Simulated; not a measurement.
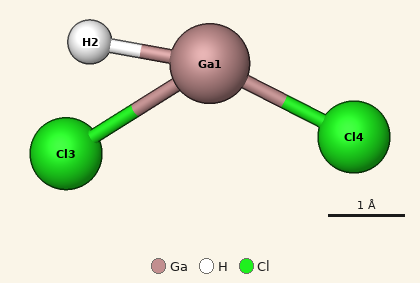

Fig. 1: The starting structure (ball-and-stick view, seen at an oblique angle; atoms are numbered from 1 in the order of the input). Sticks mark near contacts.

# Molecular dynamics, with input and output: GaHCl₂ (part 1 of 3)

GaHCl₂, computed with RKS B3LYP/def2-SVP.

It belongs to a series of runs on one base structure; here: dynamics from the highest image of the converged band. Figures and captions count atoms from 1; the log counts them from 0 in places.

### Input file
```yaml
crystal:
  periodic: [false, false, false]
  atoms:
    - { symbol: Ga, position_ang: [-0.302132, 0.0, 0.511893] }
    - { symbol: H, position_ang: [0.998205, 0.0, 1.476224] }
    - { symbol: Cl, position_ang: [2.171501, 0.0, 0.095744] }
    - { symbol: Cl, position_ang: [-1.490074, 0.0, -1.28866] }
basis:
  gaussian: { orbitals: def2-SVP }
hamiltonian:
  xc: b3lyp
md:
  timestep: 0.5
  n_steps: 200
  ensemble: nve
  temperature: 300.0
  initial_velocities: maxwell_boltzmann
  seed: 9847
```

Run on 1 thread of Arm Neoverse V1, 24 GiB of memory available, shared host.

Run as:
```bash
dft run input.yaml --threads 1 --pin off --max-ram 2048MiB --backend cpu --events-out ev --progress --plain --runs-dir out
```

### Output
```
Engine: dft, aarch64-unknown-linux-gnu
Functional definition: B3LYP
  parameter a0 = 0.2
  parameter ax = 0.72
  parameter ac = 0.81
  exchange = (1 - a0 - ax)*slater_x + ax*b88_x + a0*exact_x
  correlation = (1 - ac)*vwn_rpa_c + ac*lyp_c
732 factors; integrals over basis functions are off by at most 3.1e-4 eV
mean field evaluation 1: about -77426.0421 eV, gradient 2.8e1 eV
mean field evaluation 2: about -77418.3488 eV, gradient 6.0e1 eV
mean field evaluation 4: about -77427.8163 eV, gradient 3.2e0 eV
mean field evaluation 8: about -77427.8522 eV, gradient 4.9e-2 eV
mean field evaluation 16: about -77427.8522 eV, gradient 2.0e-5 eV
mean field -77427.85217762 eV, -2845.4210850442 hartree, gradient 2.0e-5 eV, S^2 0.000000; 0 other end points of the search recorded, 0 dependent functions left out
the calculation of the forces begins
reference -77427.85238662 eV, -2845.4210927251 hartree; 33, 33 occupied and 40, 40 virtual orbitals, 732 factors
md step     0: t =     0.00 fs  T =   300.0 K  F+E_penalty+E_count = -77427.85217762 eV  E_kin = 0.077556 eV  conserved = -77427.77462162 eV  (28 SCF iters)
these checks for a lower state are left out or cut short: starts, cluster_reference, orbital_swaps, neighbouring_geometries, increment
732 factors; integrals over basis functions are off by at most 3.1e-4 eV
mean field -77427.85210200 eV, -2845.4210822653 hartree, gradient 1.1e-5 eV, S^2 0.000000; 0 other end points of the search recorded, 0 dependent functions left out
the calculation of the forces begins
reference -77427.85231110 eV, -2845.4210899495 hartree; 33, 33 occupied and 40, 40 virtual orbitals, 732 factors
md step     1: t =     0.50 fs  T =   299.7 K  F+E_penalty+E_count = -77427.85210200 eV  E_kin = 0.077480 eV  conserved = -77427.77462209 eV  (25 SCF iters)
[... from here on the SCF iterations and repeated set-up lines of each step are left out, up to the last step ...]
md step     2: t =     1.00 fs  T =   298.8 K  F+E_penalty+E_count = -77427.85186331 eV  E_kin = 0.077242 eV  conserved = -77427.77462161 eV  (25 SCF iters)
md step     3: t =     1.50 fs  T =   297.3 K  F+E_penalty+E_count = -77427.85147252 eV  E_kin = 0.076852 eV  conserved = -77427.77462027 eV  (25 SCF iters)
md step     4: t =     2.00 fs  T =   295.3 K  F+E_penalty+E_count = -77427.85095547 eV  E_kin = 0.076338 eV  conserved = -77427.77461774 eV  (25 SCF iters)
md step     5: t =     2.50 fs  T =   293.0 K  F+E_penalty+E_count = -77427.85035349 eV  E_kin = 0.075739 eV  conserved = -77427.77461453 eV  (25 SCF iters)
md step     6: t =     3.00 fs  T =   290.5 K  F+E_penalty+E_count = -77427.84972045 eV  E_kin = 0.075110 eV  conserved = -77427.77461064 eV  (25 SCF iters)
md step     7: t =     3.50 fs  T =   288.2 K  F+E_penalty+E_count = -77427.84912119 eV  E_kin = 0.074515 eV  conserved = -77427.77460619 eV  (25 SCF iters)
md step     8: t =     4.00 fs  T =   286.4 K  F+E_penalty+E_count = -77427.84862879 eV  E_kin = 0.074027 eV  conserved = -77427.77460138 eV  (25 SCF iters)
md step     9: t =     4.50 fs  T =   285.2 K  F+E_penalty+E_count = -77427.84832174 eV  E_kin = 0.073725 eV  conserved = -77427.77459636 eV  (25 SCF iters)
md step    10: t =     5.00 fs  T =   285.0 K  F+E_penalty+E_count = -77427.84828130 eV  E_kin = 0.073690 eV  conserved = -77427.77459127 eV  (25 SCF iters)
md step    11: t =     5.50 fs  T =   286.3 K  F+E_penalty+E_count = -77427.84858941 eV  E_kin = 0.074003 eV  conserved = -77427.77458621 eV  (25 SCF iters)
md step    12: t =     6.00 fs  T =   289.1 K  F+E_penalty+E_count = -77427.84932718 eV  E_kin = 0.074746 eV  conserved = -77427.77458121 eV  (25 SCF iters)
md step    13: t =     6.50 fs  T =   294.0 K  F+E_penalty+E_count = -77427.85057446 eV  E_kin = 0.075998 eV  conserved = -77427.77457627 eV  (25 SCF iters)
md step    14: t =     7.00 fs  T =   301.1 K  F+E_penalty+E_count = -77427.85241027 eV  E_kin = 0.077839 eV  conserved = -77427.77457123 eV  (25 SCF iters)
md step    15: t =     7.50 fs  T =   310.8 K  F+E_penalty+E_count = -77427.85491482 eV  E_kin = 0.080349 eV  conserved = -77427.77456593 eV  (25 SCF iters)
md step    16: t =     8.00 fs  T =   323.4 K  F+E_penalty+E_count = -77427.85817098 eV  E_kin = 0.083612 eV  conserved = -77427.77455858 eV  (25 SCF iters)
md step    17: t =     8.50 fs  T =   339.3 K  F+E_penalty+E_count = -77427.86227516 eV  E_kin = 0.087723 eV  conserved = -77427.77455186 eV  (31 SCF iters)
md step    18: t =     9.00 fs  T =   358.9 K  F+E_penalty+E_count = -77427.86733409 eV  E_kin = 0.092790 eV  conserved = -77427.77454383 eV  (31 SCF iters)
md step    19: t =     9.50 fs  T =   382.7 K  F+E_penalty+E_count = -77427.87347797 eV  E_kin = 0.098944 eV  conserved = -77427.77453399 eV  (31 SCF iters)
md step    20: t =    10.00 fs  T =   411.4 K  F+E_penalty+E_count = -77427.88086690 eV  E_kin = 0.106345 eV  conserved = -77427.77452185 eV  (31 SCF iters)
md step    21: t =    10.50 fs  T =   445.6 K  F+E_penalty+E_count = -77427.88969910 eV  E_kin = 0.115192 eV  conserved = -77427.77450685 eV  (27 SCF iters)
md step    22: t =    11.00 fs  T =   486.3 K  F+E_penalty+E_count = -77427.90021905 eV  E_kin = 0.125730 eV  conserved = -77427.77448877 eV  (31 SCF iters)
md step    23: t =    11.50 fs  T =   534.8 K  F+E_penalty+E_count = -77427.91272348 eV  E_kin = 0.138256 eV  conserved = -77427.77446748 eV  (31 SCF iters)
md step    24: t =    12.00 fs  T =   592.3 K  F+E_penalty+E_count = -77427.92756442 eV  E_kin = 0.153122 eV  conserved = -77427.77444270 eV  (31 SCF iters)
md step    25: t =    12.50 fs  T =   660.4 K  F+E_penalty+E_count = -77427.94514924 eV  E_kin = 0.170734 eV  conserved = -77427.77441534 eV  (31 SCF iters)
md step    26: t =    13.00 fs  T =   740.9 K  F+E_penalty+E_count = -77427.96593214 eV  E_kin = 0.191546 eV  conserved = -77427.77438663 eV  (31 SCF iters)
md step    27: t =    13.50 fs  T =   835.7 K  F+E_penalty+E_count = -77427.99039800 eV  E_kin = 0.216040 eV  conserved = -77427.77435791 eV  (30 SCF iters)
md step    28: t =    14.00 fs  T =   946.6 K  F+E_penalty+E_count = -77428.01903878 eV  E_kin = 0.244707 eV  conserved = -77427.77433189 eV  (30 SCF iters)
md step    29: t =    14.50 fs  T =  1075.4 K  F+E_penalty+E_count = -77428.05231812 eV  E_kin = 0.278007 eV  conserved = -77427.77431162 eV  (30 SCF iters)
md step    30: t =    15.00 fs  T =  1223.6 K  F+E_penalty+E_count = -77428.09062928 eV  E_kin = 0.316329 eV  conserved = -77427.77430063 eV  (30 SCF iters)
md step    31: t =    15.50 fs  T =  1392.3 K  F+E_penalty+E_count = -77428.13424681 eV  E_kin = 0.359944 eV  conserved = -77427.77430260 eV  (30 SCF iters)
md step    32: t =    16.00 fs  T =  1581.9 K  F+E_penalty+E_count = -77428.18327722 eV  E_kin = 0.408956 eV  conserved = -77427.77432087 eV  (30 SCF iters)
md step    33: t =    16.50 fs  T =  1792.0 K  F+E_penalty+E_count = -77428.23761439 eV  E_kin = 0.463256 eV  conserved = -77427.77435808 eV  (30 SCF iters)
md step    34: t =    17.00 fs  T =  2021.1 K  F+E_penalty+E_count = -77428.29690576 eV  E_kin = 0.522490 eV  conserved = -77427.77441562 eV  (30 SCF iters)
md step    35: t =    17.50 fs  T =  2266.9 K  F+E_penalty+E_count = -77428.36053594 eV  E_kin = 0.586043 eV  conserved = -77427.77449304 eV  (30 SCF iters)
md step    36: t =    18.00 fs  T =  2526.1 K  F+E_penalty+E_count = -77428.42763470 eV  E_kin = 0.653047 eV  conserved = -77427.77458788 eV  (30 SCF iters)
md step    37: t =    18.50 fs  T =  2794.4 K  F+E_penalty+E_count = -77428.49711095 eV  E_kin = 0.722414 eV  conserved = -77427.77469647 eV  (29 SCF iters)
md step    38: t =    19.00 fs  T =  3067.0 K  F+E_penalty+E_count = -77428.56770651 eV  E_kin = 0.792893 eV  conserved = -77427.77481339 eV  (30 SCF iters)
md step    39: t =    19.50 fs  T =  3338.8 K  F+E_penalty+E_count = -77428.63807075 eV  E_kin = 0.863139 eV  conserved = -77427.77493179 eV  (27 SCF iters)
md step    40: t =    20.00 fs  T =  3604.4 K  F+E_penalty+E_count = -77428.70685206 eV  E_kin = 0.931808 eV  conserved = -77427.77504441 eV  (30 SCF iters)
md step    41: t =    20.50 fs  T =  3859.1 K  F+E_penalty+E_count = -77428.77279219 eV  E_kin = 0.997646 eV  conserved = -77427.77514585 eV  (30 SCF iters)
md step    42: t =    21.00 fs  T =  4098.6 K  F+E_penalty+E_count = -77428.83480067 eV  E_kin = 1.059567 eV  conserved = -77427.77523372 eV  (30 SCF iters)
md step    43: t =    21.50 fs  T =  4319.6 K  F+E_penalty+E_count = -77428.89200164 eV  E_kin = 1.116699 eV  conserved = -77427.77530236 eV  (30 SCF iters)
md step    44: t =    22.00 fs  T =  4519.7 K  F+E_penalty+E_count = -77428.94377807 eV  E_kin = 1.168427 eV  conserved = -77427.77535129 eV  (28 SCF iters)
md step    45: t =    22.50 fs  T =  4697.5 K  F+E_penalty+E_count = -77428.98977982 eV  E_kin = 1.214398 eV  conserved = -77427.77538141 eV  (29 SCF iters)
md step    46: t =    23.00 fs  T =  4852.7 K  F+E_penalty+E_count = -77429.02991314 eV  E_kin = 1.254520 eV  conserved = -77427.77539355 eV  (29 SCF iters)
md step    47: t =    23.50 fs  T =  4985.8 K  F+E_penalty+E_count = -77429.06431583 eV  E_kin = 1.288924 eV  conserved = -77427.77539142 eV  (29 SCF iters)
md step    48: t =    24.00 fs  T =  5098.0 K  F+E_penalty+E_count = -77429.09330861 eV  E_kin = 1.317931 eV  conserved = -77427.77537796 eV  (29 SCF iters)
md step    49: t =    24.50 fs  T =  5191.1 K  F+E_penalty+E_count = -77429.11735102 eV  E_kin = 1.341995 eV  conserved = -77427.77535583 eV  (29 SCF iters)
md step    50: t =    25.00 fs  T =  5267.2 K  F+E_penalty+E_count = -77429.13699618 eV  E_kin = 1.361667 eV  conserved = -77427.77532879 eV  (27 SCF iters)
md step    51: t =    25.50 fs  T =  5328.6 K  F+E_penalty+E_count = -77429.15283894 eV  E_kin = 1.377539 eV  conserved = -77427.77529955 eV  (28 SCF iters)
md step    52: t =    26.00 fs  T =  5377.6 K  F+E_penalty+E_count = -77429.16547569 eV  E_kin = 1.390205 eV  conserved = -77427.77527094 eV  (27 SCF iters)
md step    53: t =    26.50 fs  T =  5416.3 K  F+E_penalty+E_count = -77429.17546688 eV  E_kin = 1.400222 eV  conserved = -77427.77524489 eV  (27 SCF iters)
md step    54: t =    27.00 fs  T =  5446.7 K  F+E_penalty+E_count = -77429.18330853 eV  E_kin = 1.408086 eV  conserved = -77427.77522206 eV  (27 SCF iters)
md step    55: t =    27.50 fs  T =  5470.4 K  F+E_penalty+E_count = -77429.18941537 eV  E_kin = 1.414211 eV  conserved = -77427.77520441 eV  (27 SCF iters)
md step    56: t =    28.00 fs  T =  5488.6 K  F+E_penalty+E_count = -77429.19410029 eV  E_kin = 1.418907 eV  conserved = -77427.77519285 eV  (27 SCF iters)
md step    57: t =    28.50 fs  T =  5502.0 K  F+E_penalty+E_count = -77429.19756474 eV  E_kin = 1.422378 eV  conserved = -77427.77518706 eV  (27 SCF iters)
md step    58: t =    29.00 fs  T =  5511.0 K  F+E_penalty+E_count = -77429.19989893 eV  E_kin = 1.424711 eV  conserved = -77427.77518745 eV  (27 SCF iters)
md step    59: t =    29.50 fs  T =  5515.6 K  F+E_penalty+E_count = -77429.20107901 eV  E_kin = 1.425885 eV  conserved = -77427.77519384 eV  (24 SCF iters)
md step    60: t =    30.00 fs  T =  5515.1 K  F+E_penalty+E_count = -77429.20097011 eV  E_kin = 1.425765 eV  conserved = -77427.77520552 eV  (27 SCF iters)
md step    61: t =    30.50 fs  T =  5508.7 K  F+E_penalty+E_count = -77429.19933612 eV  E_kin = 1.424114 eV  conserved = -77427.77522208 eV  (27 SCF iters)
md step    62: t =    31.00 fs  T =  5495.2 K  F+E_penalty+E_count = -77429.19584909 eV  E_kin = 1.420607 eV  conserved = -77427.77524234 eV  (28 SCF iters)
md step    63: t =    31.50 fs  T =  5472.8 K  F+E_penalty+E_count = -77429.19010418 eV  E_kin = 1.414839 eV  conserved = -77427.77526522 eV  (27 SCF iters)
md step    64: t =    32.00 fs  T =  5440.0 K  F+E_penalty+E_count = -77429.18163966 eV  E_kin = 1.406351 eV  conserved = -77427.77528862 eV  (27 SCF iters)
md step    65: t =    32.50 fs  T =  5394.8 K  F+E_penalty+E_count = -77429.16996311 eV  E_kin = 1.394652 eV  conserved = -77427.77531077 eV  (27 SCF iters)
md step    66: t =    33.00 fs  T =  5335.2 K  F+E_penalty+E_count = -77429.15458062 eV  E_kin = 1.379251 eV  conserved = -77427.77532978 eV  (27 SCF iters)
md step    67: t =    33.50 fs  T =  5259.5 K  F+E_penalty+E_count = -77429.13503250 eV  E_kin = 1.359690 eV  conserved = -77427.77534217 eV  (27 SCF iters)
md step    68: t =    34.00 fs  T =  5166.3 K  F+E_penalty+E_count = -77429.11093947 eV  E_kin = 1.335594 eV  conserved = -77427.77534532 eV  (27 SCF iters)
md step    69: t =    34.50 fs  T =  5054.6 K  F+E_penalty+E_count = -77429.08204791 eV  E_kin = 1.306712 eV  conserved = -77427.77533629 eV  (27 SCF iters)
md step    70: t =    35.00 fs  T =  4924.0 K  F+E_penalty+E_count = -77429.04827595 eV  E_kin = 1.272964 eV  conserved = -77427.77531236 eV  (27 SCF iters)
md step    71: t =    35.50 fs  T =  4775.2 K  F+E_penalty+E_count = -77429.00975888 eV  E_kin = 1.234488 eV  conserved = -77427.77527076 eV  (27 SCF iters)
md step    72: t =    36.00 fs  T =  4609.6 K  F+E_penalty+E_count = -77428.96689355 eV  E_kin = 1.191684 eV  conserved = -77427.77520974 eV  (27 SCF iters)
md step    73: t =    36.50 fs  T =  4430.0 K  F+E_penalty+E_count = -77428.92036616 eV  E_kin = 1.145237 eV  conserved = -77427.77512920 eV  (27 SCF iters)
md step    74: t =    37.00 fs  T =  4240.0 K  F+E_penalty+E_count = -77428.87116182 eV  E_kin = 1.096130 eV  conserved = -77427.77503166 eV  (27 SCF iters)
md step    75: t =    37.50 fs  T =  4044.7 K  F+E_penalty+E_count = -77428.82055771 eV  E_kin = 1.045640 eV  conserved = -77427.77491758 eV  (27 SCF iters)
md step    76: t =    38.00 fs  T =  3850.0 K  F+E_penalty+E_count = -77428.77010167 eV  E_kin = 0.995309 eV  conserved = -77427.77479256 eV  (27 SCF iters)
md step    77: t =    38.50 fs  T =  3662.7 K  F+E_penalty+E_count = -77428.72153998 eV  E_kin = 0.946877 eV  conserved = -77427.77466311 eV  (25 SCF iters)
md step    78: t =    39.00 fs  T =  3489.8 K  F+E_penalty+E_count = -77428.67672413 eV  E_kin = 0.902188 eV  conserved = -77427.77453603 eV  (27 SCF iters)
md step    79: t =    39.50 fs  T =  3338.6 K  F+E_penalty+E_count = -77428.63750370 eV  E_kin = 0.863084 eV  conserved = -77427.77441940 eV  (27 SCF iters)
md step    80: t =    40.00 fs  T =  3215.5 K  F+E_penalty+E_count = -77428.60559753 eV  E_kin = 0.831275 eV  conserved = -77427.77432261 eV  (27 SCF iters)
md step    81: t =    40.50 fs  T =  3126.2 K  F+E_penalty+E_count = -77428.58245182 eV  E_kin = 0.808198 eV  conserved = -77427.77425368 eV  (27 SCF iters)
md step    82: t =    41.00 fs  T =  3074.8 K  F+E_penalty+E_count = -77428.56911421 eV  E_kin = 0.794897 eV  conserved = -77427.77421737 eV  (27 SCF iters)
md step    83: t =    41.50 fs  T =  3063.3 K  F+E_penalty+E_count = -77428.56614803 eV  E_kin = 0.791932 eV  conserved = -77427.77421581 eV  (27 SCF iters)
md step    84: t =    42.00 fs  T =  3092.0 K  F+E_penalty+E_count = -77428.57359543 eV  E_kin = 0.799347 eV  conserved = -77427.77424804 eV  (27 SCF iters)
md step    85: t =    42.50 fs  T =  3159.1 K  F+E_penalty+E_count = -77428.59099393 eV  E_kin = 0.816685 eV  conserved = -77427.77430904 eV  (27 SCF iters)
md step    86: t =    43.00 fs  T =  3261.1 K  F+E_penalty+E_count = -77428.61744486 eV  E_kin = 0.843053 eV  conserved = -77427.77439220 eV  (27 SCF iters)
md step    87: t =    43.50 fs  T =  3393.3 K  F+E_penalty+E_count = -77428.65171503 eV  E_kin = 0.877224 eV  conserved = -77427.77449058 eV  (27 SCF iters)
md step    88: t =    44.00 fs  T =  3550.0 K  F+E_penalty+E_count = -77428.69235193 eV  E_kin = 0.917755 eV  conserved = -77427.77459680 eV  (27 SCF iters)
md step    89: t =    44.50 fs  T =  3725.4 K  F+E_penalty+E_count = -77428.73779681 eV  E_kin = 0.963092 eV  conserved = -77427.77470530 eV  (27 SCF iters)
md step    90: t =    45.00 fs  T =  3913.3 K  F+E_penalty+E_count = -77428.78647846 eV  E_kin = 1.011667 eV  conserved = -77427.77481165 eV  (27 SCF iters)
md step    91: t =    45.50 fs  T =  4107.9 K  F+E_penalty+E_count = -77428.83688742 eV  E_kin = 1.061976 eV  conserved = -77427.77491191 eV  (27 SCF iters)
```
